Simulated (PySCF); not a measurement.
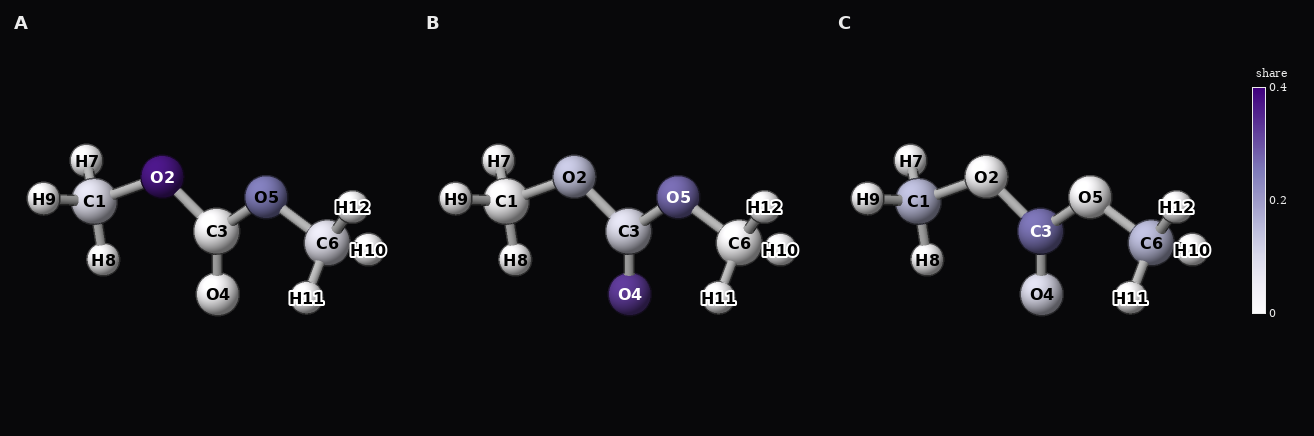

Each panel colours the atoms by their Löwdin share in one orbital (up to four of the largest shares; other atoms are shown as zero). Geometry: a frame of a GFN2-xTB molecular-dynamics simulation, not a minimum. Computed with PBE0/def2-SVPD (PySCF 2.14.0).

Question: The panels show the HOMO−2, HOMO, LUMO, in some order. Which is which?

Answer: A: HOMO, −8.73 eV; O2 0.37, O5 0.25, C1 0.08, C6 0.07
B: HOMO−2, −9.15 eV; O4 0.33, O5 0.27, O2 0.13, C3 0.09
C: LUMO, 0.56 eV; C3 0.26, C6 0.15, C1 0.15, O4 0.09

The TDDFT PBE0/def2-SVPD run behind this (12 atoms in its input) took 14 s (wall time) on one thread of Intel Xeon Platinum 8559C, with a peak memory of 0.73 GiB. The host was shared, so the time is rough.
